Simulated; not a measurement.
# GeH4NO (SMILES [NH2][GeH2][O]) (doublet): what the fields show

Input file:

```
crystal:
  periodic: [false, false, false]
  atoms:
    - {symbol: N, position_ang: [-1.013648, 0.100460, -0.532571]}
    - {symbol: Ge, position_ang: [0.553295, -0.089484, 0.368294]}
    - {symbol: O, position_ang: [0.814994, -1.813202, 0.787913]}
    - {symbol: H, position_ang: [-1.028202, -0.118748, -1.516112]}
    - {symbol: H, position_ang: [-1.548727, 0.933066, -0.342326]}
    - {symbol: H, position_ang: [0.450672, 0.755316, 1.645402]}
    - {symbol: H, position_ang: [1.832816, 0.164590, -0.456302]}
basis:
  gaussian: {orbitals: def2-TZVPP}
magnetization: {spin_polarized: true, initial_magnetization: 1}
hamiltonian: {xc: pbe0, dispersion: d4}
output: {orbitals: {seedname: orbitals}}
```

Command:

```sh
dft run in.yaml --threads 4 --pin off --events-out ev --progress --plain --max-ram 10444MiB
```

Geometry: PBE0-D4/def2-TZVP.

The calculation used an electronic-structure code, UKS PBE0-D4/def2-TZVPP.

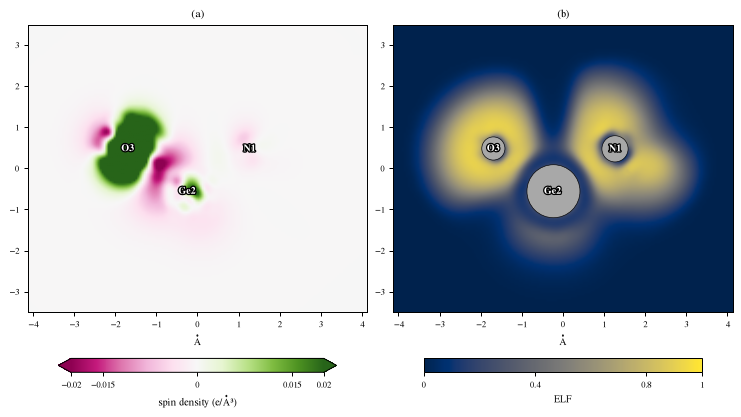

Figure 1. (a) spin density (α minus β); (b) electron localisation function on the plane of atoms N1, Ge2 and O3. Grey discs cover the atomic cores in the ELF map.

What do the fields say about this system?

The plane passes through N, Ge and O nuclei.
Ge–O (1.79 Å): the ELF peaks at about 0.85 in the valence shell of O, 0.6 Å from its nucleus, and is about 0.35 at the midpoint.
Ge–N (1.82 Å): the ELF peaks at about 0.90 in the valence shell of N, 0.6 Å from its nucleus, and is about 0.45 at the midpoint.
The ELF also peaks beside O3 and N1, away from the bonds: non-bonding electrons, paired or unpaired.
The unpaired spin (1 electron) lies mostly on O3 (about 0.9), in electrons by Hirshfeld's partition.

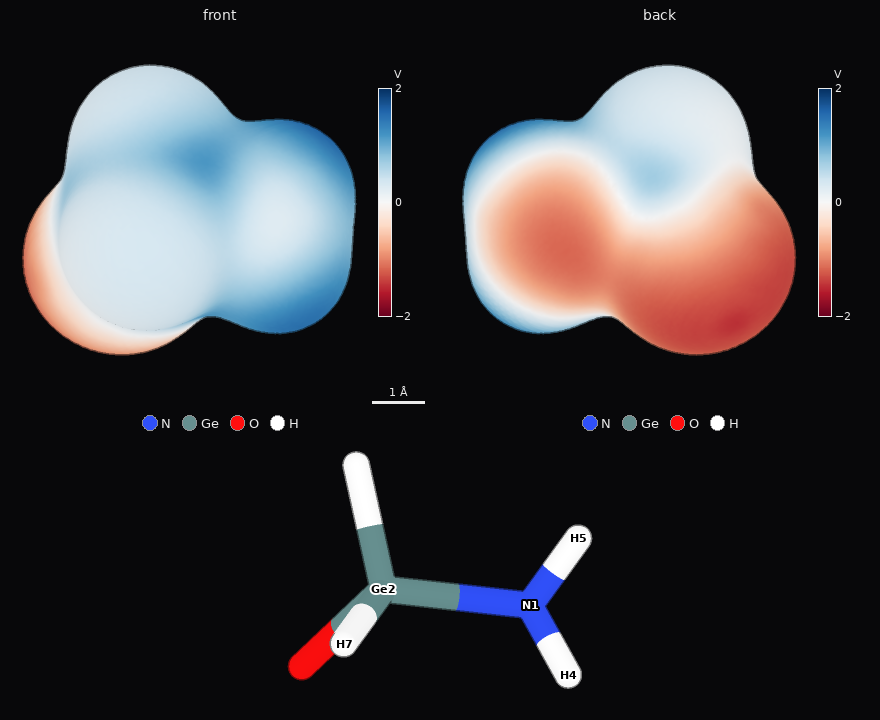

Figure 2. The electrostatic potential painted on the density surface at 0.001 e/bohr³, seen from the front and from behind; red is negative and blue positive. The bare structure is drawn below in the same view.

Which sites attract a positive test charge, and which a negative one?

A positive charge is drawn to the negative regions and a negative charge to the positive ones. The most negative region (about −1.4 V) lies over O3, the most positive (about +1.5 V) over H5. O3 is a likely acceptor of a hydrogen bond.

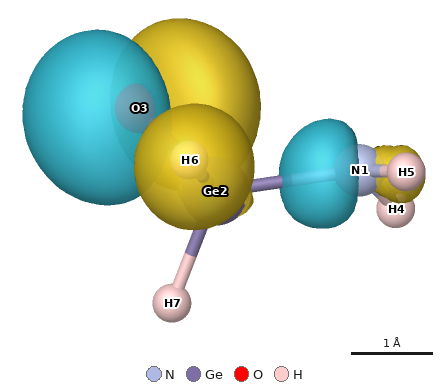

Figure 3. The HOMO−1 (β) at ±0.1 Å⁻³ᐟ² (yellow and cyan are the two phases), seen from one side.

What is the character of this orbital?

Its weight (Hirshfeld) is mainly on O3 (about 80 %) and Ge2 (about 10 %); largely a lone pair of O3. Its energy is −8.40 eV.

Timing: the PBE0-D4/def2-TZVPP single point behind this (7 atoms in its input) took 9 s of wall time on 4 threads of Arm Neoverse V1. The host was shared with other jobs. The program was a development build.
